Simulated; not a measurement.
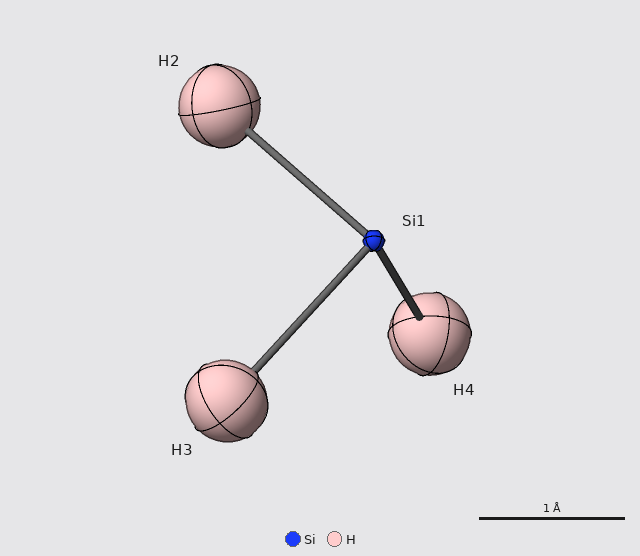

Displacement ellipsoids at the 50 % level, enlarged 2 times, from the internal vibrations of the free molecule (harmonic, no overall translation or rotation; no half-axis is drawn under 0.075 Å). The species has charge −1 and is a spin singlet. Vibrations computed with RKS PBE0-D4/def2-TZVPD. Temperature: 200 K.

List U_eq and the three principal root-mean-square amplitudes for each kind of atom.

| atom | U_eq (Å²) | rms amplitudes (Å) |
| --- | --- | --- |
| Si1 | 0.00004 | 0.005, 0.005, 0.008 |
| H2, H3, H4 | 0.0087 | 0.091, 0.093, 0.095 |

A run of the PBE0-D4/def2-TZVPD vibrational analysis behind this (4 atoms in its input) needed 7.5 s of wall time on 2 threads (processor not recorded). The program was a development build.
